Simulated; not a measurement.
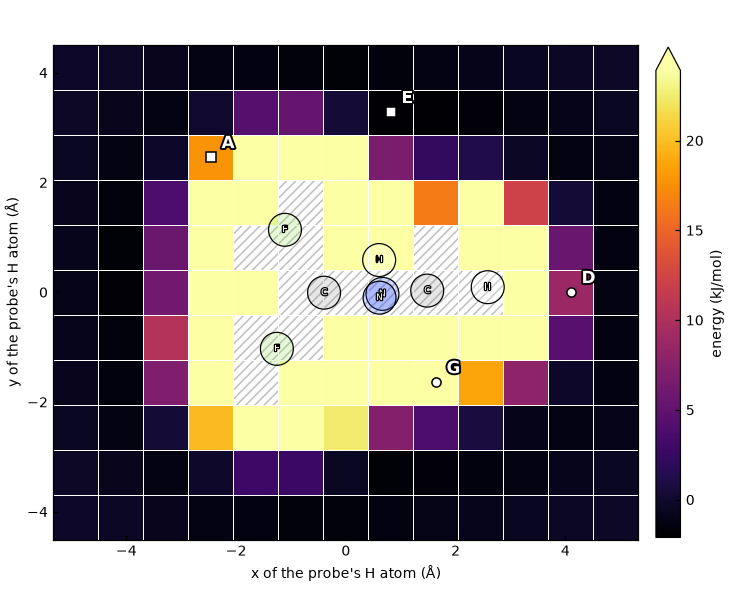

C₂H₂F₂N₂ (SMILES FC1(F)N=CN1) with the probe H. The probe is moved over the molecule's main plane. Coordinates scanned: (1) x of the probe's H atom; (2) y of the probe's H atom. Nothing is relaxed (molecule and probe rigid). Grid: 13 × 11 points. At 12 points there is no value (left out of the scan, as a rule where atoms come close). All energies are given in kJ/mol relative to molecule and probe far apart, each relaxed in its own basis (no counterpoise correction). Energies and slopes of some neighbouring points disagree (a jump in structure or state, or too coarse a mesh). Method: UKS PBE-D4/def2-SVP.

The picture shows one coloured cell a grid point, labelled circles for the molecule's atoms, projected on the plane, one colour for all values above the top of the scale, hatched blanks where no value was computed, lettered points.

### Rank the lettered points by energy, lowest first.

E (−2.1 kJ/mol), D (9 kJ/mol), A (18 kJ/mol), G (35 kJ/mol).

The run behind this (9 atoms in its input) needed 15 min on one thread of Arm Neoverse V1. The command was `dft run input.yaml --threads 1 --pin off --max-ram 2560MiB --backend cpu --events-out ev --progress --plain --runs-dir out`. The host was shared, so the time is rough. The program was a development build.
